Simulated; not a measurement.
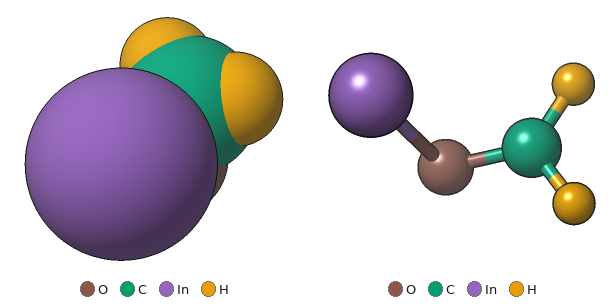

The picture comes from a calculation with the program.

Two views of one molecule.

The species is neutral and a spin doublet.

**Which formula does it have?**

CH2InO, 5 atoms: 1 carbon, 2 hydrogen, 1 indium and 1 oxygen.

**Give the symmetry (Schoenflies symbol).**

Cs.

**How many atoms are distinct by symmetry?**

4: 1 O, 1 C, 1 In, 2 H.

Timing: the run behind this (5 atoms in its input) took 23 s of wall time on 2 threads of Arm Neoverse V1. The host was shared, so the time is rough. The program was a development build.
